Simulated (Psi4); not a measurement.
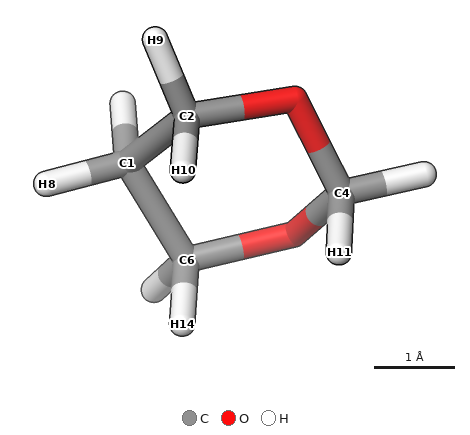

The structure as given in the input (stick view, seen at a tilt; atoms are numbered from 1 in the order of the input). Bond lengths as drawn: C–C 1.52 Å, C–H 1.09 to 1.11 Å and C–O 1.39 to 1.41 Å.

# Run report: C₄H₈O₂ (charge +1), single-point calculation

C₄H₈O₂ (1,3-dioxane), charge +1, multiplicity 2, computed with DSD-PBEP86/6-31G*, UKS (Psi4 1.11).

The geometry is that of the parent species in another charge or spin state. The geometry comes from this level: PBE0-D4/def2-TZVP.

**Input (c4h8o2.py)**
```python
import psi4

psi4.set_memory('2200 MB')
psi4.set_num_threads(1)
psi4.set_output_file('c4h8o2.out', False)

with open('c4h8o2.xyz') as f:
    atoms = ''.join(f.readlines()[2:])
geom = psi4.geometry('1 2\n' + atoms + 'symmetry c1\nno_reorient\nno_com')

psi4.set_options({
    'basis': '6-31G*',
    'reference': 'uks',
    'puream': True,
    'e_convergence': 1e-09,
    'd_convergence': 1e-08,
    'scf_type': 'pk',
    'dft_radial_points': 99,
    'dft_spherical_points': 590,
    'num_frozen_docc': 6,
    'maxiter': 100,
})

E = psi4.energy("dsd-pbep86", molecule=geom)
print(f'total energy {E:.8f} hartree = {E * 27.211386:.5f} eV')
for k, v in sorted(psi4.core.scalar_variables().items()):
    print(f'{k:45s} {v:18.10f}')
```

**File c4h8o2.xyz**
```
14
C4H8O2
C     -1.114250     0.282820    -0.376250
C      0.009610     1.280180    -0.161890
O      1.240390     0.735410    -0.595240
C      1.507660    -0.466310     0.059040
O      0.549240    -1.447800    -0.189510
C     -0.723160    -1.034520     0.268270
H     -1.267540     0.132130    -1.448230
H     -2.047630     0.658190     0.053600
H     -0.144240     2.199400    -0.728650
H      0.081120     1.544040     0.905890
H      1.572920    -0.284480     1.148700
H      2.458190    -0.837990    -0.321750
H     -1.421490    -1.835220     0.021130
H     -0.700790    -0.925880     1.364900
```

Hardware: 1 thread of Intel Xeon @ 2.50GHz (Skylake/Cascade Lake), 12 GiB of memory available, shared host.

Command:
```bash
python c4h8o2.py
```

**Log**
```
Psi4 1.11 release

   => Loading Basis Set <=

    Name: 6-31G*
    Role: ORBITAL
    Keyword: BASIS

         ---------------------------------------------------------
                                   SCF
                              UKS Reference
                        1 Threads,   2098 MiB Core
         ---------------------------------------------------------

  ==> Geometry <==

    Molecular point group: c1
    Full point group: C1

    Geometry (in Angstrom), charge = 1, multiplicity = 2:

       Center              X                  Y                   Z               Mass
    ------------   -----------------  -----------------  -----------------  -----------------
         C           -1.114250000000     0.282820000000    -0.376250000000    12.000000000000
         C            0.009610000000     1.280180000000    -0.161890000000    12.000000000000
         O            1.240390000000     0.735410000000    -0.595240000000    15.994914619570
         C            1.507660000000    -0.466310000000     0.059040000000    12.000000000000
         O            0.549240000000    -1.447800000000    -0.189510000000    15.994914619570
         C           -0.723160000000    -1.034520000000     0.268270000000    12.000000000000
         H           -1.267540000000     0.132130000000    -1.448230000000     1.007825032230
         H           -2.047630000000     0.658190000000     0.053600000000     1.007825032230
         H           -0.144240000000     2.199400000000    -0.728650000000     1.007825032230
         H            0.081120000000     1.544040000000     0.905890000000     1.007825032230
         H            1.572920000000    -0.284480000000     1.148700000000     1.007825032230
         H            2.458190000000    -0.837990000000    -0.321750000000     1.007825032230
         H           -1.421490000000    -1.835220000000     0.021130000000     1.007825032230
         H           -0.700790000000    -0.925880000000     1.364900000000     1.007825032230

  Running in c1 symmetry.

  Rotational constants: A =      0.15920  B =      0.15419  C =      0.08943 [cm^-1]
  Rotational constants: A =   4772.56448  B =   4622.54628  C =   2681.06490 [MHz]
  Nuclear repulsion =  266.505431584842597

  Charge       = 1
  Multiplicity = 2
  Electrons    = 47
  Nalpha       = 24
  Nbeta        = 23

  ==> Algorithm <==

  SCF Algorithm Type is PK.
  DIIS enabled.
  MOM disabled.
  Fractional occupation disabled.
  Guess Type is SAD.
  Energy threshold   = 1.00e-09
  Density threshold  = 1.00e-08
  Integral threshold = 1.00e-12

  ==> Primary Basis <==

  Basis Set: 6-31G*
    Blend: 6-31G*
    Number of shells: 52
    Number of basis functions: 100
    Number of Cartesian functions: 106
    Spherical Harmonics?: true
    Max angular momentum: 2

  ==> DFT Potential <==

   => LibXC <=

    Version 7.1.2

   => Composite Functional: DSD-PBEP86 <=

    DSD-PBEP86 SCS Double Hybrid XC Functional (not dispersion corrected)

    Deriv               =              1
    GGA                 =           TRUE
    Meta                =          FALSE

    Exchange Hybrid     =           TRUE
    MP2 Hybrid          =           TRUE

   => Exchange Functionals <=

    0.2800     XC_GGA_X_PBE

   => Exact (HF) Exchange <=

    0.7200               HF

   => Correlation Functionals <=

    0.4400     XC_GGA_C_P86

   => MP2 Correlation <=

    MP2 SCS Hybrid      =           TRUE
    MP2 OS Alpha        =       0.510000
    MP2 SS Alpha        =       0.360000

   => LibXC Density Thresholds  <==

    XC_GGA_C_P86:  1.00E-15
    XC_GGA_X_PBE:  1.00E-15

   => Molecular Quadrature <=

    Radial Scheme          =       TREUTLER
    Pruning Scheme         =           NONE
    Nuclear Scheme         =       TREUTLER

    Blocking Scheme        =         OCTREE
    BS radius alpha        =              1
    Pruning alpha          =              1
    Radial Points          =             99
    Spherical Points       =            590
    Total Points           =         753972
    Total Blocks           =           5287
    Max Points             =            256
    Max Functions          =             99
    Weights Tolerance      =       1.00E-15

  ==> Integral Setup <==

  Using in-core PK algorithm.
   Calculation information:
      Number of atoms:                  14
      Number of AO shells:              52
      Number of primitives:            122
      Number of atomic orbitals:       106
      Number of basis functions:       100

      Integral cutoff                 1.00e-12
      Number of threads:                 1

  Performing in-core PK
  Using 25507550 doubles for integral storage.
  We computed 916117 shell quartets total.
  Whereas there are 950131 unique shell quartets.

  ==> DiskJK: Disk-Based J/K Matrices <==

    J tasked:                  Yes
    K tasked:                  Yes
    wK tasked:                  No
    Memory [MiB]:              762
    Schwarz Cutoff:          1E-12

  Cached 33.3% of DFT collocation blocks in 0.624 [GiB].

  Minimum eigenvalue in the overlap matrix is 4.4035524727E-03.
  Reciprocal condition number of the overlap matrix is 7.7540776447E-04.
    Using symmetric orthogonalization.

  ==> Pre-Iterations <==

  SCF Guess: Superposition of Atomic Densities via on-the-fly atomic UHF (no occupation information).

   -------------------------
    Irrep   Nso     Nmo
   -------------------------
     A        100     100
   -------------------------
    Total     100     100
   -------------------------

  ==> Iterations <==

                        Total Energy        Delta E     RMS |[F,P]|

   @UKS iter SAD:  -306.03106040444845   -3.06031e+02   0.00000e+00
   @UKS iter   1:  -306.08737700456322   -5.63166e-02   3.68999e-03 ADIIS/DIIS
   @UKS iter   2:  -306.15239314043549   -6.50161e-02   1.98261e-03 ADIIS/DIIS
   @UKS iter   3:  -306.17021732530702   -1.78242e-02   5.18378e-04 ADIIS/DIIS
   @UKS iter   4:  -306.17315626741669   -2.93894e-03   2.59317e-04 ADIIS/DIIS
   @UKS iter   5:  -306.17414477688658   -9.88509e-04   1.34404e-04 ADIIS/DIIS
   @UKS iter   6:  -306.17481164026663   -6.66863e-04   8.54809e-05 DIIS
   @UKS iter   7:  -306.17508330213519   -2.71662e-04   3.03937e-05 DIIS
   @UKS iter   8:  -306.17511956512533   -3.62630e-05   1.86237e-05 DIIS
   @UKS iter   9:  -306.17513627123873   -1.67061e-05   1.07155e-05 DIIS
   @UKS iter  10:  -306.17514476592760   -8.49469e-06   6.06435e-06 DIIS
   @UKS iter  11:  -306.17514747178603   -2.70586e-06   3.78079e-06 DIIS
   @UKS iter  12:  -306.17514794066005   -4.68874e-07   2.18581e-06 DIIS
   @UKS iter  13:  -306.17514817998818   -2.39328e-07   1.51559e-06 DIIS
   @UKS iter  14:  -306.17514823177584   -5.17877e-08   1.71234e-06 DIIS
   @UKS iter  15:  -306.17514822305225    8.72359e-09   1.63828e-06 DIIS
   @UKS iter  16:  -306.17514815104403    7.20082e-08   7.00066e-07 DIIS
   @UKS iter  17:  -306.17514814088253    1.01615e-08   1.64670e-07 DIIS
   @UKS iter  18:  -306.17514814098917   -1.06638e-10   7.50467e-08 DIIS
   @UKS iter  19:  -306.17514814103419   -4.50200e-11   2.79457e-08 DIIS
   @UKS iter  20:  -306.17514814104618   -1.19940e-11   1.00009e-08 DIIS
   @UKS iter  21:  -306.17514814104726   -1.08002e-12   5.02516e-09 DIIS
  Energy and wave function converged.

  ==> Post-Iterations <==

   Electrons on quadrature grid:
      Nalpha   =   23.9999995784 ; deviation = -4.216e-07
      Nbeta    =   22.9999996905 ; deviation = -3.095e-07
      Ntotal   =   46.9999992689 ; deviation = -7.311e-07

   @Spin Contamination Metric:   2.191994636E-02
   @S^2 Expected:                7.500000000E-01
   @S^2 Observed:                7.719199464E-01
   @S   Expected:                5.000000000E-01
   @S   Observed:                5.000000000E-01

    Orbital Energies [Eh]
    ---------------------

    Alpha Occupied:

       1A    -20.390390     2A    -20.390359     3A    -11.206365
       4A    -11.126950     5A    -11.126944     6A    -11.063064
       7A     -1.611520     8A     -1.540106     9A     -1.210158
      10A     -1.094210    11A     -1.078544    12A     -0.978370
      13A     -0.897422    14A     -0.888352    15A     -0.849344
      16A     -0.820493    17A     -0.817064    18A     -0.772439
      19A     -0.748957    20A     -0.703657    21A     -0.690881
      22A     -0.678378    23A     -0.640844    24A     -0.629026

    Alpha Virtual:

      25A     -0.020937    26A      0.008125    27A      0.009569
      28A      0.024334    29A      0.047188    30A      0.052938
      31A      0.069517    32A      0.086456    33A      0.095034
      34A      0.103996    35A      0.140087    36A      0.141581
      37A      0.164422    38A      0.176301    39A      0.432222
      40A      0.440289    41A      0.447941    42A      0.450667
      43A      0.476319    44A      0.505528    45A      0.512846
      46A      0.580358    47A      0.634019    48A      0.646545
      49A      0.705947    50A      0.753691    51A      0.765279
      52A      0.778720    53A      0.792361    54A      0.813686
      55A      0.850825    56A      0.871421    57A      0.885384
      58A      0.893227    59A      0.936008    60A      0.949062
      61A      0.954091    62A      1.021070    63A      1.057708
      64A      1.086792    65A      1.237271    66A      1.243985
      67A      1.304015    68A      1.350761    69A      1.354368
      70A      1.455966    71A      1.526278    72A      1.604311
      73A      1.608592    74A      1.670726    75A      1.726678
      76A      1.793697    77A      1.799449    78A      1.882446
      79A      1.942778    80A      1.961785    81A      1.985778
      82A      1.999468    83A      2.074228    84A      2.104095
      85A      2.125994    86A      2.145200    87A      2.206832
      88A      2.222474    89A      2.343940    90A      2.425682
      91A      2.427390    92A      2.431819    93A      2.506276
      94A      2.522130    95A      2.695254    96A      2.704497
      97A      2.716339    98A      2.803332    99A      2.905267
     100A      2.930716

    Beta Occupied:

       1A    -20.373583     2A    -20.373534     3A    -11.208524
       4A    -11.127468     5A    -11.127460     6A    -11.062140
       7A     -1.572750     8A     -1.493936     9A     -1.204451
      10A     -1.076285    11A     -1.070578    12A     -0.943508
      13A     -0.890751    14A     -0.855775    15A     -0.825069
      16A     -0.790460    17A     -0.781387    18A     -0.754324
      19A     -0.741841    20A     -0.669254    21A     -0.648712
      22A     -0.637525    23A     -0.561433

    Beta Virtual:

      24A     -0.375148    25A     -0.012414    26A      0.016026
      27A      0.018245    28A      0.030262    29A      0.050880
      30A      0.056506    31A      0.072909    32A      0.090347
      33A      0.095982    34A      0.106591    35A      0.144841
      36A      0.154149    37A      0.170037    38A      0.178870
      39A      0.438550    40A      0.440962    41A      0.452241
      42A      0.454315    43A      0.479920    44A      0.510256
      45A      0.524814    46A      0.585230    47A      0.637363
      48A      0.647060    49A      0.717040    50A      0.767274
      51A      0.782546    52A      0.782583    53A      0.803533
      54A      0.822791    55A      0.857820    56A      0.874844
      57A      0.889777    58A      0.898959    59A      0.937646
      60A      0.964329    61A      0.970068    62A      1.029997
      63A      1.084324    64A      1.116396    65A      1.246735
      66A      1.250699    67A      1.314190    68A      1.355300
      69A      1.359265    70A      1.462414    71A      1.539285
      72A      1.616004    73A      1.616510    74A      1.688076
      75A      1.738322    76A      1.803064    77A      1.803900
      78A      1.892929    79A      1.955545    80A      1.965634
      81A      1.989107    82A      2.006358    83A      2.083815
      84A      2.109130    85A      2.128409    86A      2.158064
      87A      2.212944    88A      2.229976    89A      2.348932
      90A      2.428105    91A      2.436865    92A      2.444801
      93A      2.523068    94A      2.530547    95A      2.700863
      96A      2.715214    97A      2.718622    98A      2.808897
      99A      2.909555   100A      2.937255

    Final Occupation by Irrep:
              A
    DOCC [    23 ]
    SOCC [     1 ]
    NA   [    24 ]
    NB   [    23 ]

  @UKS Final Energy:  -306.17514814104726

   => Energetics <=

    Nuclear Repulsion Energy =            266.5054315848425972
    One-Electron Energy =                -934.1400520127833715
    Two-Electron Energy =                 373.3112788322419533
    DFT Exchange-Correlation Energy =     -11.8518065453485129
    Empirical Dispersion Energy =           0.0000000000000000
    VV10 Nonlocal Energy =                  0.0000000000000000
    Total Energy =                       -306.1751481410472593

  UHF NO Occupations:
  HONO-2 :   22  A 1.9983428
  HONO-1 :   23  A 1.9922875
  HONO-0 :   24  A 1.0000000
  LUNO+0 :   25  A 0.0077125
  LUNO+1 :   26  A 0.0016572
  LUNO+2 :   27  A 0.0004753
  LUNO+3 :   28  A 0.0002995

Computation Completed

Properties will be evaluated at   0.000000,   0.000000,   0.000000 [a0]

Properties computed using the SCF density matrix

 Multipole Moments:

 ------------------------------------------------------------------------------------
     Multipole            Electronic (a.u.)      Nuclear  (a.u.)        Total (a.u.)
 ------------------------------------------------------------------------------------

 L = 1.  Multiply by 2.5417464519 to convert [e a0] to [Debye]
 Dipole X            :        -20.3974062           20.6485460            0.2511399
 Dipole Y            :          8.8601889           -8.8361893            0.0239996
 Dipole Z            :         12.9297658          -12.3727739            0.5569918
 Magnitude           :                                                    0.6114631

 ------------------------------------------------------------------------------------

	total time  =        144 seconds =       2.40 minutes

   => Loading Basis Set <=

    Name: (6-31G* AUX)
    Role: RIFIT
    Keyword: DF_BASIS_MP2

	 --------------------------------------------------------
	                          DF-MP2
	      2nd-Order Density-Fitted Moller-Plesset Theory
	              UMP2 Wavefunction,   1 Threads

	 --------------------------------------------------------

	 --------------------------------------------------------
	                 NBF =   100, NAUX =   448
	 --------------------------------------------------------
	   CLASS    FOCC     OCC    AOCC    AVIR     VIR    FVIR
	   ALPHA       6      24      18      76      76       0
	    BETA       6      23      17      77      77       0
	 --------------------------------------------------------

	-----------------------------------------------------------
	 ==================> DF-MP2 Energies <====================
	-----------------------------------------------------------
	 Reference Energy          =    -306.1751481410472593 [Eh]
	 Singles Energy            =      -0.0000000000000000 [Eh]
	 Same-Spin Energy          =      -0.2629673005938302 [Eh]
	 Opposite-Spin Energy      =      -0.7225082299429064 [Eh]
	 Correlation Energy        =      -0.9854755305367366 [Eh]
	 Total Energy              =    -307.1606236715840055 [Eh]
	-----------------------------------------------------------
	 ================> DF-SCS-MP2 Energies <==================
	-----------------------------------------------------------
	 SCS Same-Spin Scale       =       0.3600000000000000 [-]
	 SCS Opposite-Spin Scale   =       0.5100000000000000 [-]
	 SCS Same-Spin Energy      =      -0.0946682282137789 [Eh]
	 SCS Opposite-Spin Energy  =      -0.3684791972708823 [Eh]
	 SCS Correlation Energy    =      -0.9546656427960978 [Eh]
	 SCS Total Energy          =    -307.1298137838433604 [Eh]
	-----------------------------------------------------------

    DSD-PBEP86 Energy Summary
    -------------------------
    DFT Reference Energy                  =  -306.1751481410472593
    Scaled MP2 Correlation                =    -0.4631474254846611
    @Final double-hybrid DFT total energy =  -306.6382955665318946

	total time  =          0 seconds =       0.00 minutes
```

**Standard output**
```
total energy -306.63829557 hartree = -8344.05302 eV
CURRENT ENERGY                                   -306.6382955665
CURRENT REFERENCE ENERGY                         -306.1751481410
DD SOLVATION ENERGY                                 0.0000000000
DFT FUNCTIONAL TOTAL ENERGY                      -306.1751481410
DFT TOTAL ENERGY                                 -306.6382955665
DFT VV10 ENERGY                                     0.0000000000
DFT XC ENERGY                                     -11.8518065453
DOUBLE-HYBRID CORRECTION ENERGY                    -0.4631474255
DSD-PBEP86 DOUBLE-HYBRID CORRECTION ENERGY         -0.4631474255
DSD-PBEP86 TOTAL ENERGY                          -306.6382955665
GRID ELECTRONS ALPHA                               23.9999995784
GRID ELECTRONS BETA                                22.9999996905
GRID ELECTRONS TOTAL                               46.9999992689
NUCLEAR REPULSION ENERGY                          266.5054315848
ONE-ELECTRON ENERGY                              -934.1400520128
PCM POLARIZATION ENERGY                             0.0000000000
PE ENERGY                                           0.0000000000
SCF ITERATION ENERGY                             -306.1751481410
SCF ITERATIONS                                     21.0000000000
SCF TOTAL ENERGY                                 -306.1751481410
TWO-ELECTRON ENERGY                               373.3112788322
XC GRID RADIAL POINTS                              99.0000000000
XC GRID SPHERICAL POINTS                          590.0000000000
XC GRID TOTAL POINTS                           753972.0000000000
```

**Key numbers**

```csv
quantity,value
outcome,converged
total energy,−306.638296 hartree
SCF energy,−306.175148 hartree
basis functions,100
⟨S²⟩,0.772
wall time,2.5 min
peak memory,1.1 GiB
```
